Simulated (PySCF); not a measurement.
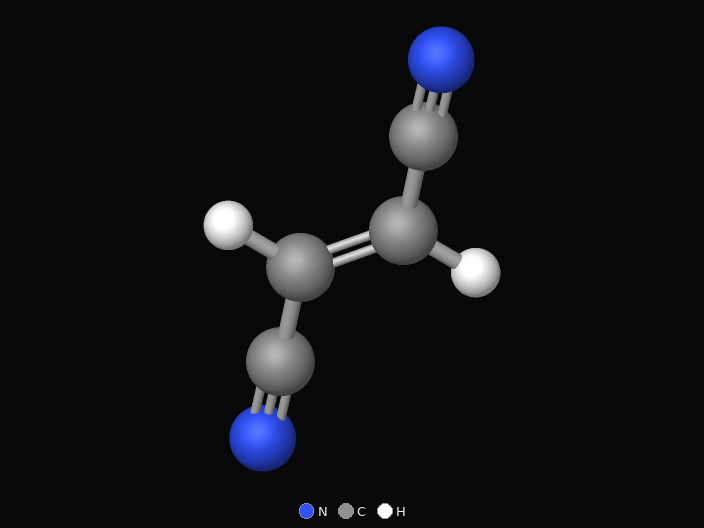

A ball-and-stick model of a molecule.

Describe the molecule.

Formula C4H2N2. As SMILES it reads `N#C/C=C/C#N`. It has no ring. Among its groups: nitrile, alkene. The point group is C2h. All atoms lie on one plane. Coordination: 2 C linear; 2 C trigonal planar.

More results for the same structure follow; atom numbers are the same in all pictures, views and colours differ. Computed geometry: PBE0-D3(BJ)/def2-SVP optimisation. No frequency run is at hand to confirm it as a minimum.

### Electronic properties

No frequency run is at hand to confirm it as a minimum. Properties computed with BHandHLYP/pcJ-1, gas phase (PySCF 2.14.0).

Computed properties:

- HOMO energy (Kohn–Sham orbital): −9.89 eV
- LUMO energy (Kohn–Sham orbital): −2.21 eV
- HOMO–LUMO gap: 7.68 eV

### Spin–spin coupling

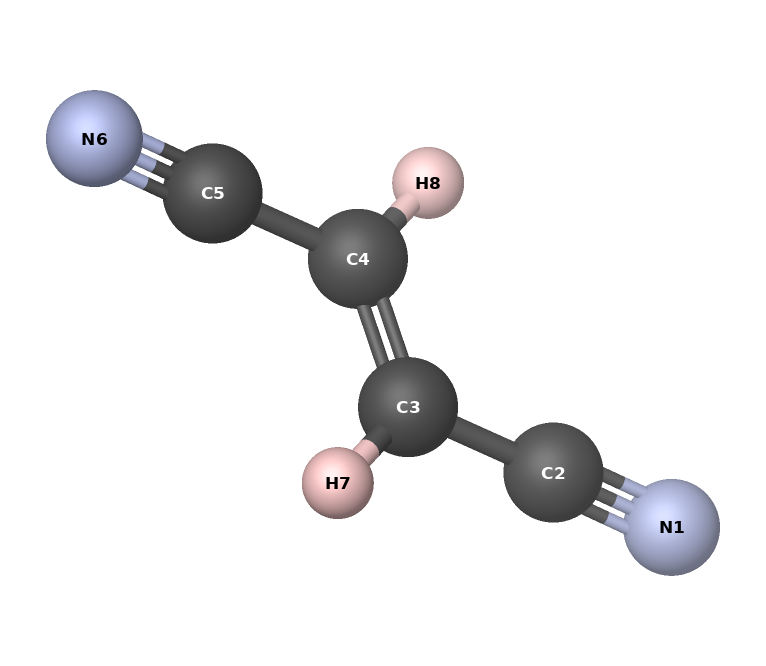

No frequency run is at hand to confirm it as a minimum. Level of theory: B3LYP/6-31G-J indirect spin-spin coupling, non-relativistic, gas phase (PySCF 2.14.0). Isotopes: 13C, 1H, 15N.

Give the spin–spin coupling constants of these pairs, with the number of bonds between them: N1/C2, C2/C3, C3/C4, C5/N6, N1/C3, C5/H8, N1/H7, C2/C5, C3/N6.

```tsv
pair	bonds apart	J (Hz)
N1, C2	1	−9.5
C2, C3	1	94.9
C3, C4	1	90.7
C5, N6	1	−9.5
N1, C3	2	6.2
C5, H8	2	0.7
N1, H7	3	−1.8
C2, C5	3	13.9
C3, N6	3	−2.4
```

### Quadrupole coupling

No frequency run is at hand to confirm it as a minimum. Electric field gradients from the ground-state density, B3LYP/pcJ-0 (PySCF 2.14.0), non-relativistic apart from any core potentials.

Give the largest field-gradient component, the quadrupole coupling constant and the asymmetry for 14N at N1 (Q = 20.44 mb).

```json
{"atom": "N1", "V_zz (a.u.)": "−1.004", "e²qQ/h (MHz)": "−4.82", "η": "0.01"}
```

Wall times with 8 atoms in the input: B3LYP/pcJ-0 indirect spin-spin coupling, 7.9 s; B3LYP/6-31G-J indirect spin-spin coupling, 10 s; PBE0-D3(BJ)/def2-SVP geometry optimisation, 18 s; BHandHLYP/pcJ-1 indirect spin-spin coupling, 26 s. They ran on one thread (processor not recorded). Each time covers all that its run computed.
